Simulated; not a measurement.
## Single-point calculation, with input and output: ErSi$_{2}$

ErSi$_{2}$ (P6/mmm, 3 atoms in the cell), computed with DFT, PBE, dispersion d3bj, plane waves, PAW, Ueff = 6 eV on Er f.

The structure was built on a prototype by a generator; it need not be a known phase. The run did not end well. Figures and captions count atoms from 1; the log counts them from 0 in places.

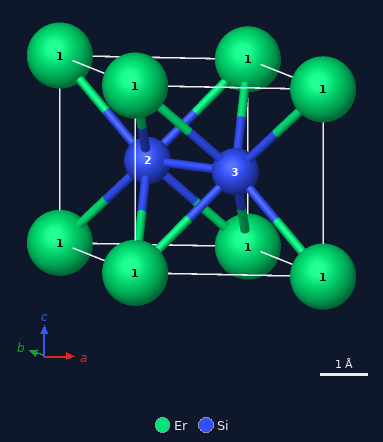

Fig. 1: The input geometry (ball-and-stick view of the cell of the calculation, seen slightly off an axis; atoms are numbered from 1 in the order of the input). An atom can appear more than once, as a periodic image. Near neighbours in the periodic cell (some may lie outside the picture): Er has 12 Si at 3.12 Å; Si has 6 Er at 3.12 Å and 3 Si at 2.35 Å.

## Input
```yaml
crystal:
  lattice:
    - [4.070346314309, -2.886749748442e-11, 0.0]
    - [-2.03517315713, 3.525023310407, 0.0]
    - [0.0, 0.0, 4.0893752132]
  atoms:
    - { symbol: Er, position: [0.0, 0.0, 0.0], spin: 3.0 }
    - { symbol: Si, position: [0.3333333333333, 0.6666666666667, 0.5] }
    - { symbol: Si, position: [0.6666666666667, 0.3333333333333, 0.5] }
basis:
  ecutwfc: 420
  ecutrho_ratio: 4
kpoints:
  mp_grid: { grid: [10, 10, 10] }
hamiltonian:
  xc: pbe
  hubbard: { sites: [{ species: Er, l: f, u_eff: 6.0 }] }
  dispersion: d3bj
scf:
  occupations: { method: fermi_dirac, width: 0.3 }
output:
  forces: true
  stress: true
magnetization:
  spin_polarized: true
```

Machine: 2 threads of Arm Neoverse V2, 24 GiB of memory available, shared host.

Command:
```bash
dft run input.yaml --threads 2 --pin off --max-ram 2662MiB --backend cpu --events-out ev --progress --plain --runs-dir out
```

## The program's output
```
Er: projections on atomic orbitals take those of the free atom [Kr 4d10] 4f12 5s2 5p6 5d0 6s2, of charge +0.00 (hamiltonian.pseudopotentials.projection_atoms); the dataset's partial waves leave at most 1.3e-4 of an orbital's norm unspanned inside its sphere
Si: projections on atomic orbitals take those of the free atom [Ne] 3s2 3p2, of charge +0.00 (hamiltonian.pseudopotentials.projection_atoms); the dataset's partial waves leave at most 6.1e-8 of an orbital's norm unspanned inside its sphere
band count auto-derived: 22 (N_el = 30.0; filled up to band 15; 21 by the electrons, moments and atoms)
Engine: dft, aarch64-unknown-linux-gnu
Pseudopotentials: kind: paw
Pseudopotential: Er, paw, valence charge 22, recommended cutoff 420 eV (normal), Er.paw
Pseudopotential: Si, paw, valence charge 4, recommended cutoff 420 eV (normal), Si.paw
Functional definition: PBE
  parameter kappa = 0.804
  parameter beta = 0.06672455060314922
  exchange = pbe_x(kappa = kappa, mu = beta*pi^2/3)
  correlation = pbe_c(beta = beta)
Crystal: 3 atoms, lattice volume = 58.675 Å³
Basis set: ecut = 420 eV, 1177 PW (Γ), exchange–correlation on 60×60×60 points (8 copies of the dense FFT grid, shifted against one another)
Bands: 24, of which v1, the nominal top of the filled ones, is band 15 counted from 1 (14 counted from 0)
Symmetry: 24 space group operations
Space group: P6/mmm (ITA 191), of the structure as read, at distance tolerance 3.9e-5 Å
Magnetic group: BNS 191.233 (UNI 1463), of the structure as read, at distance tolerance 3.9e-5 Å
k-points: 84 of 1000
Non-local potential: Er, projectors of the file, l = 0: 3, l = 1: 2, l = 2: 2, l = 3: 3
Non-local potential: Si, projectors of the file, l = 0: 2, l = 1: 2, l = 2: 2
PAW form: soft (Blöchl's): semilocal exchange-correlation on the pseudo side does not see the compensation charge
PAW one-centre angular grid: Er, 590 points (default); XC on 64 Gauss nodes
PAW one-centre angular grid: Si, 110 points (default); XC on 64 Gauss nodes
Initial density: superposition of atomic densities (chi_scale 0.1, normalization cell, long waves kept (reshape's long-wave potential 0.00 eV rms))
Initial wavefunctions: pseudopotential atomic-orbital guess
Functional: x = pbe(κ = 0.804, μ = 0.2195149727645171), c = pbe(β = 0.06672455060314922)
SCF iter   1: F=—  HF=-13360.452793 eV  |F-HF|=—  |Δ(HF+E_count)|=         —  Δρ=4.93e-2 (↑1.29e-2 ↓4.93e-2)  dr2=1.12e0  dr2_m=3.22e-1  M=2.871 μB ∫|m|=2.889 μB  β_m=0.30  ethr=3.10e-3  ⟨swp⟩=5.4  Hψ=18547  notcnv=0
preconditioner: auto → Kerker (q_TF=auto, 2.440 Å⁻¹)  [metal: Δε(μ)=0.022 eV  Ē_g=12.250 eV  σ=0.300 eV  W_gap=0.02  n_scr=20 (ndim 8)  ℏωp=25.7 eV  f_vac=0.000  D(μ)=1.40/eV (n_scr^D=8)]
spin=Collinear: Kerker preconditioning applied to the charge; magnetization (m = ρ↑ − ρ↓) channel mixes plain (no charge-response kernel on spin).
SCF iter   2: F=—  HF=-13360.573289 eV  |F-HF|=—  |Δ(HF+E_count)|=   1.20e-1  Δρ=3.39e-2 (↑1.13e-2 ↓3.39e-2)  dr2=4.89e-1  dr2_m=1.96e-1  M=2.890 μB ∫|m|=2.910 μB  β_m=0.58  ethr=3.10e-3  ⟨swp⟩=2.0  Hψ=6910  notcnv=0
SCF iter   3: F=—  HF=-13360.859598 eV  |F-HF|=—  |Δ(HF+E_count)|=   2.86e-1  Δρ=2.51e-2 (↑5.92e-3 ↓2.51e-2)  dr2=5.08e-1  dr2_m=5.54e-2  M=3.014 μB ∫|m|=3.039 μB  β_m=0.55  ethr=1.63e-3  ⟨swp⟩=2.0  Hψ=8495  notcnv=0
SCF iter   4: F=—  HF=-13360.733210 eV  |F-HF|=—  |Δ(HF+E_count)|=   1.26e-1  Δρ=4.43e-3 (↑3.15e-3 ↓4.43e-3)  dr2=1.07e-2  dr2_m=3.57e-3  M=3.050 μB ∫|m|=3.078 μB  β_m=0.74  ethr=1.63e-3  ⟨swp⟩=2.1  Hψ=7921  notcnv=0
SCF iter   5: F=—  HF=-13360.818262 eV  |F-HF|=—  |Δ(HF+E_count)|=   8.51e-2  Δρ=3.64e-3 (↑9.23e-4 ↓3.64e-3)  dr2=6.40e-3  dr2_m=1.50e-3  M=2.971 μB ∫|m|=3.003 μB  β_m=0.87  ethr=3.56e-5  ⟨swp⟩=2.0  Hψ=7863  notcnv=0
SCF iter   6: F=—  HF=-13360.838857 eV  |F-HF|=—  |Δ(HF+E_count)|=   2.06e-2  Δρ=2.78e-3 (↑4.81e-4 ↓2.78e-3)  dr2=4.23e-3  dr2_m=1.04e-3  M=2.931 μB ∫|m|=2.965 μB  β_m=0.94  ethr=2.13e-5  ⟨swp⟩=2.0  Hψ=6859  notcnv=0
SCF iter   7: F=—  HF=-13360.844560 eV  |F-HF|=—  |Δ(HF+E_count)|=   5.70e-3  Δρ=1.97e-4 (↑1.50e-4 ↓1.97e-4)  dr2=7.98e-5  dr2_m=9.16e-7  M=2.911 μB ∫|m|=2.946 μB  β_m=0.97  ethr=1.41e-5  ⟨swp⟩=2.1  Hψ=8000  notcnv=0
```

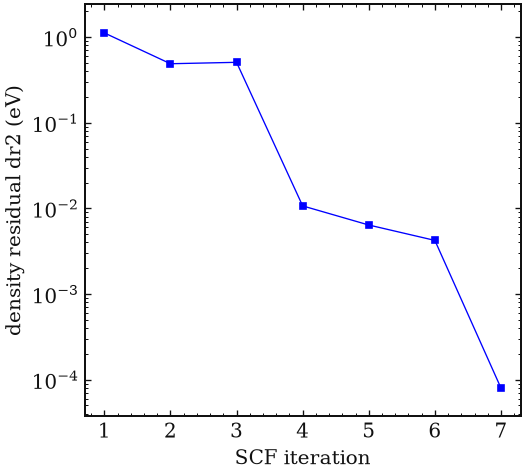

Fig. 2: Convergence of the self-consistent field: density residual dr2 against the SCF iteration. The run ended after 7 iterations.

## Outcome

```json
{"quantity": "outcome", "value": "stopped at the time limit"}
{"quantity": "space group (tolerance 0.01 Å)", "value": "P6/mmm (191)"}
{"quantity": "wall time", "value": "30 s (CPU time 57 s)"}
{"quantity": "peak memory", "value": "0.47 GiB"}
```

## What went wrong

Settings chosen away from the usual ones: hamiltonian.dispersion = "d3bj", scf.occupations.method = "fermi_dirac", scf.occupations.width = 0.3, kpoints.mp_grid.grid = [10, 10, 10]. The run was cut off by its time limit, so the output is incomplete.
